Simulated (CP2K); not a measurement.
# Distances in 75SiO₂–25Na₂O (mol %) glass

A 75SiO₂–25Na₂O (mol %) glass at 2.47 g/cm³. The cell comes from a melt at 4000 K, run with the pair potential of Pedone and co-workers (2006) and cooled to 300 K at 60 K/ps. After that cell and atoms were relaxed with PBE in CP2K, which took the density from 2.43 to 2.47 g/cm³. g(r) compares the number of pairs at each distance with that of a uniform spread of atoms; distances are smeared by 0.09 Å.

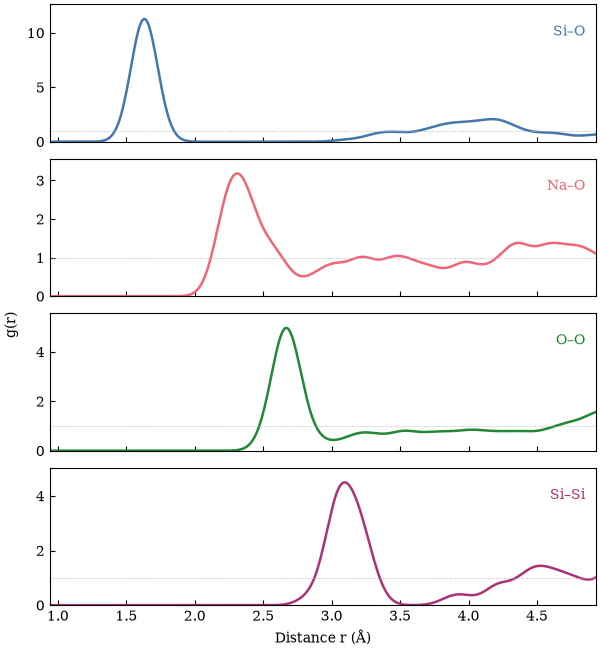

The Si–O bonds average 1.64 Å, with a spread of 0.04 Å, and no Si–O pair lies between 1.74 and 3.08 Å, so neighbours can be counted without a choice of cutoff: every Si atom has four. The first O–O peak is at 2.67 Å, 1.62 times the bond length; in a regular tetrahedron the edge is 1.63 times the distance from the centre to a corner. g(r) of Na–O peaks at 2.3 Å. The first shell has no sharp end: counted to 2.8 Å, a Na atom has 3.9 O neighbours on average, and 0.1 Å less or more makes that 3.8 or 4.2. The curves end at 4.9 Å, half the width of the periodic box.

Unless a measurement is named, the values are calculated.

Run time: 32 min on 4 MPI ranks of Arm Neoverse V1, shared host (CP2K, relaxation, PBE, Na2Si3O7, 72 atoms, k-mesh 1×1×1, basis DZVP-MOLOPT-SR-GTH).
